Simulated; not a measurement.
Single-point calculation, with input and output: TiGe

System: TiGe (Fm-3m, 2 atoms in the cell).
Method: DFT, PBE, plane waves, PAW, no spin polarisation.

The structure was made by a generator, so it may or may not be a known phase. Figures and captions count atoms from 1; the log counts them from 0 in places.

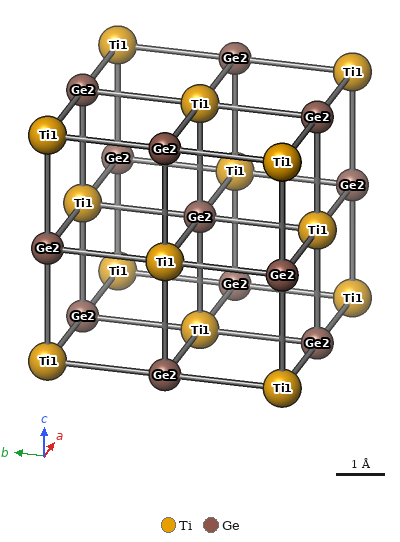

Figure 1. The structure as given in the input (ball-and-stick view of the cell 4 times as large as that of the calculation, set on its symmetry axes, seen at an oblique angle; atoms are numbered from 1 in the order of the input). Near neighbours in the crystal (not all of them lie inside the picture): Ti has 6 Ge at 2.60 Å; Ge has 6 Ti at 2.60 Å.

Input file:
```yaml
crystal:
  lattice:
    - [0.0, 2.5963268822, 2.5963268822]
    - [2.5963268822, 0.0, 2.5963268822]
    - [2.5963268822, 2.5963268822, 0.0]
  atoms:
    - { symbol: Ti, position: [0.0, 0.0, 0.0] }
    - { symbol: Ge, position: [0.5, 0.5, 0.5] }
basis:
  ecutwfc: 420
  ecutrho_ratio: 6
kpoints:
  mp_grid: { grid: [18, 18, 18] }
hamiltonian:
  xc: pbe
  pseudopotentials: { kind: paw, source: dft }
scf:
  occupations: { method: gaussian, width: 0.1 }
output:
  forces: true
  eigenvalues: true
  stress: true
```

Hardware: 1 thread of Intel Xeon (Granite Rapids), 32 GiB of memory available, shared host.

Launched with:
```bash
dft run input.yaml --threads 1 --pin off --max-ram 2560MiB --backend cpu --events-out ev --progress --plain --runs-dir out
```

Output:
```
Warning: basis.ecutwfc = 420 eV is below the records' recommended 820 eV, and the density's cutoff is lower with it unless basis.ecutrho_ratio is high enough to keep the records' density cutoff: compare with a run at a higher cutoff
Warning: basis.ecutrho_ratio = 6 (ecutrho = 2520 eV) is below the records' recommended 3280 eV
Engine: dft, x86_64-unknown-linux-gnu
Pseudopotentials: kind: paw
Pseudopotential: Ti, paw, valence charge 12, recommended cutoff 740 eV (normal), Ti.paw
Pseudopotential: Ge, paw, valence charge 14, recommended cutoff 820 eV (normal), Ge.paw
Functional definition: PBE
  parameter kappa = 0.804
  parameter beta = 0.06672455060314922
  exchange = pbe_x(kappa = kappa, mu = beta*pi^2/3)
  correlation = pbe_c(beta = beta)
Crystal: 2 atoms, lattice volume = 35.003 Å³
Basis set: ecut = 420 eV, 701 PW (Γ), exchange–correlation on 64×64×64 points (8 copies of the dense FFT grid, shifted against one another)
Bands: 17, of which v1, the nominal top of the filled ones, is band 13 counted from 1 (12 counted from 0)
Symmetry: 48 space group operations
Space group: Fm-3m (ITA 225), of the structure as read, at distance tolerance 3.3e-5 Å
k-points: 195 of 5832
Non-local potential: Ti, projectors of the file, l = 0: 2, l = 1: 2, l = 2: 2, l = 3: 1
Non-local potential: Ge, projectors of the file, l = 0: 2, l = 1: 2, l = 2: 2, l = 3: 2
PAW form: soft (Blöchl's): semilocal exchange-correlation on the pseudo side does not see the compensation charge
PAW one-centre angular grid: Ti, 590 points (default); XC on 64 Gauss nodes
PAW one-centre angular grid: Ge, 590 points (default); XC on 64 Gauss nodes
Initial density: superposition of atomic densities (chi_scale 0.1, normalization cell, long waves kept (reshape's long-wave potential 0.00 eV rms))
Initial wavefunctions: pseudopotential atomic-orbital guess
Functional: x = pbe(κ = 0.804, μ = 0.2195149727645171), c = pbe(β = 0.06672455060314922)
SCF iter   1: F=—  HF=-6794.816284 eV  |F-HF|=—  |Δ(HF+E_count)|=         —  Δρ=1.29e-1  dr2=5.94e0  ethr=3.10e-3  ⟨swp⟩=4.1  Hψ=13825  notcnv=0
preconditioner: auto → Kerker (q_TF=auto, 2.596 Å⁻¹)  [metal: Δε(μ)=0.025 eV  Ē_g=17.517 eV  σ=0.100 eV  W_gap=0.14  n_scr=14 (ndim 8)  ℏωp=26.6 eV  f_vac=0.000  D(μ)=0.47/eV (n_scr^D=0)]
SCF iter   2: F=—  HF=-6792.492382 eV  |F-HF|=—  |Δ(HF+E_count)|=    2.32e0  Δρ=3.85e-2  dr2=3.35e-1  ethr=3.10e-3  ⟨swp⟩=3.0  Hψ=9108  notcnv=0  defer=6
SCF iter   3: F=—  HF=-6792.429694 eV  |F-HF|=—  |Δ(HF+E_count)|=   6.27e-2  Δρ=1.80e-2  dr2=4.16e-2  ethr=1.29e-3  ⟨swp⟩=2.5  Hψ=5986  notcnv=0  defer=6
SCF iter   4: F=—  HF=-6792.435885 eV  |F-HF|=—  |Δ(HF+E_count)|=   6.19e-3  Δρ=6.06e-3  dr2=1.78e-2  ethr=1.60e-4  ⟨swp⟩=2.5  Hψ=6621  notcnv=0  defer=6
SCF iter   5: F=—  HF=-6792.433035 eV  |F-HF|=—  |Δ(HF+E_count)|=   2.85e-3  Δρ=1.47e-3  dr2=8.39e-4  ethr=6.86e-5  ⟨swp⟩=2.1  Hψ=4245  notcnv=0  defer=6
SCF iter   6: F=—  HF=-6792.432980 eV  |F-HF|=—  |Δ(HF+E_count)|=   5.42e-5  Δρ=1.16e-3  dr2=6.14e-4  ethr=3.23e-6  ⟨swp⟩=2.9  Hψ=6258  notcnv=0  defer=6
SCF iter   7: F=—  HF=-6792.432875 eV  |F-HF|=—  |Δ(HF+E_count)|=   1.05e-4  Δρ=2.13e-4  dr2=2.09e-5  ethr=2.36e-6  ⟨swp⟩=2.0  Hψ=3818  notcnv=0  defer=6
SCF iter   8: F=—  HF=-6792.432880 eV  |F-HF|=—  |Δ(HF+E_count)|=   4.94e-6  Δρ=3.74e-5  dr2=2.77e-7  ethr=8.04e-8  ⟨swp⟩=2.1  Hψ=5777  notcnv=0  defer=6
SCF iter   9: F=-6792.432880 eV  HF=-6792.432880 eV  |F-HF|=1.05e-8  |Δ(HF+E_count)|=   2.51e-8  Δρ=7.26e-6  dr2=1.70e-8  ethr=3.85e-10  ⟨swp⟩=7.1  Hψ=16319  notcnv=0
SCF 1 converged in 9 iterations: F = -6792.432880 eV  dr2 = 1.70e-8
  greatest PAW one-centre occupation: 1.025 electrons in one spin orbital (limit 2), on the Ge atom at site 1 (counted from 0), in its partial waves of l = 2
```

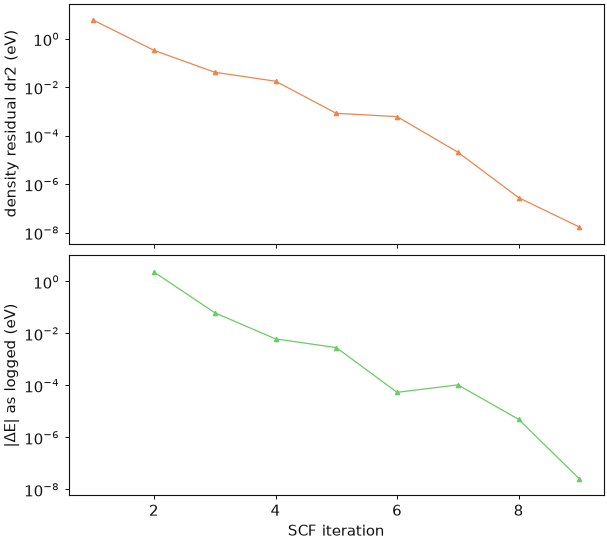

Figure 2. Convergence of the self-consistent field: density residual dr2 and size of the energy change against the SCF iteration. The residual falls at every step.

```
SCF converged after 9 iterations
Free energy (F): -6792.432880 eV
Harris-Foulkes:  -6792.432880 eV  (|F-HF|=1.05e-8)
Internal energy: -6792.430000 eV  (E = F + TS)
E sigma→0 (E₀):  -6792.431440 eV
Entropy (-TS):   -0.002880 eV (-1.440 meV/atom)
Fermi energy:    13.226124 eV
--- Per-component energies (eV) ---
  E_band       = -264.868364
  E_kinetic    = 957.040299
  E_local      = -2263.697577  (includes V_loc(G=0)·N_el)
  E_nonlocal   = -863.633073
  E_hartree    = 913.115465
  E_xc         = -361.375460
  E_vxc        = -354.088822  (∫ρ·V_xc dr)
  E_paw        = -2504.785914  (= ΣΔE_a)
  E_vpaw       = 433.279280  (= ΣTr[D̂ρ^β])
  E_aug_tail   = 0.000628  (compensation charges beyond the density's cutoff)
  E_ewald      = -2669.094369
  E_smearing   = -0.002880  (= −TS)
  E_closure    = -0.000000  (closes the sum)
  Σ components = -6792.432880   (vs F -6792.432880, Δ=0.00e0)
--- Forces (eV/Å), atoms counted from 1 ---
  atom   1  Ti    -0.00000000     0.00000000     0.00000000
  atom   2  Ge     0.00000000    -0.00000000    -0.00000000
  max |Σ_I F_I| component: 9.57e-29 eV/Å
--- Stress (GPa, compression-positive) ---
       -1.168666       0.000000      -0.000000
       -0.000000      -1.168666       0.000000
       -0.000000       0.000000      -1.168666
  P = ⅓ Tr σ = -1.1687 GPa (-11.687 kbar)
--- Band table (eV; the first three rows and the last of 195) ---
  k-point 0: bands = ["-44.1345", "-20.3413", "-20.3413", "-20.3413", "-13.1215", "-13.1215", "-13.0387", "-13.0387", "-13.0387", "2.3986", "13.3694", "13.3694", "13.3694", "13.7559", "13.7559", "16.3706", "16.3706"]
  k-point 1: bands = ["-44.1343", "-20.3409", "-20.3385", "-20.3385", "-13.0653", "-13.0653", "-12.9626", "-12.9469", "-12.9469", "2.4489", "13.2453", "13.3525", "13.3525", "13.6863", "13.6863", "16.1976", "16.5484"]
  k-point 2: bands = ["-44.1337", "-20.3482", "-20.3401", "-20.3401", "-13.0625", "-13.0625", "-12.9696", "-12.9559", "-12.9559", "2.5986", "12.8966", "13.1784", "13.1784", "13.6076", "13.6076", "15.8284", "16.9847"]
  k-point 194: bands = ["-44.1261", "-20.3938", "-20.3837", "-20.3745", "-13.0802", "-13.0790", "-13.0536", "-13.0301", "-12.9941", "5.3601", "10.1685", "10.4886", "11.1704", "14.7956", "14.9400", "14.9650", "15.4149"]
```

Results in brief:

| quantity | value |
| --- | --- |
| outcome | converged |
| space group (tolerance 0.01 Å) | Fm-3m (225) |
| electrons treated | 26 |
| free energy | −6792.4329 eV |
| Fermi energy | 13.226 eV |
| gap on the k-point mesh | none (metallic) |
| pressure | −1.17 GPa |
| largest force (length of the vector) | under 0.001 eV/Å |
| wall time | 3.8 s |
| peak memory | 0.45 GiB |

Settings chosen away from the usual ones: hamiltonian.pseudopotentials set to {"kind": "paw", "source": "dft"}; basis.ecutrho_ratio set to 6. These settings are looser than, or depart from, a standard set-up, so the numbers are not reference values for this system. Warnings of the run: the cutoff is below the recommended one.
